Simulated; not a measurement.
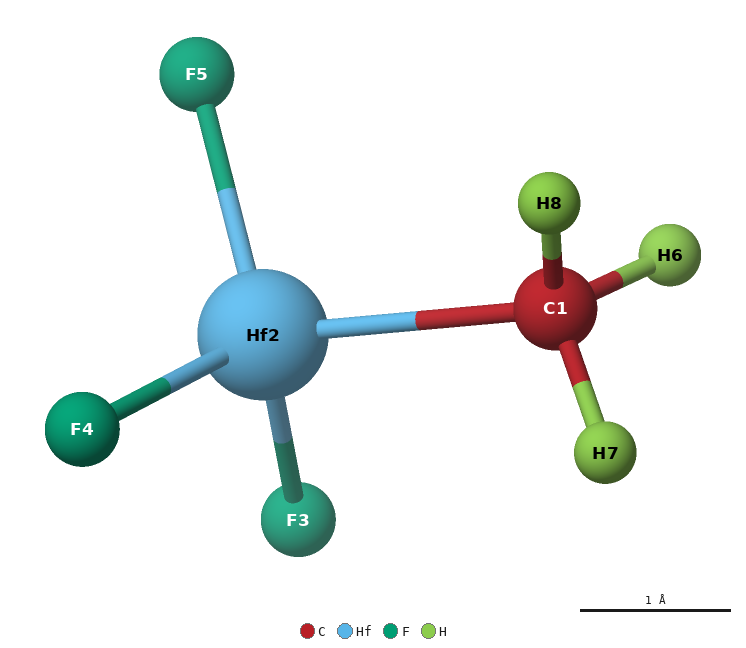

Simulated data, not a measurement (program: the program).

Numbered structure. The species has charge +1 and is a spin doublet. Geometry: the geometry of the neutral molecule. Other spin states may lie lower.

**What is the geometry at C1?**

C1 has 4 neighbours (Hf2 at 2.20, H6 at 1.10, H7 at 1.10, H8 at 1.10 Å); the arrangement is tetrahedral.

**How are the neighbours of atom 2 arranged?**

Hf2 has 4 neighbours (C1 at 2.20, F3 at 1.90, F4 at 1.90, F5 at 1.90 Å); the arrangement is tetrahedral.

Timing: the PBE-D4/def2-TZVPP run behind this (8 atoms in its input) needed 6 s (wall time) on 2 threads of AMD EPYC 7R13. The host was shared, so the time is rough. The program was a development build.
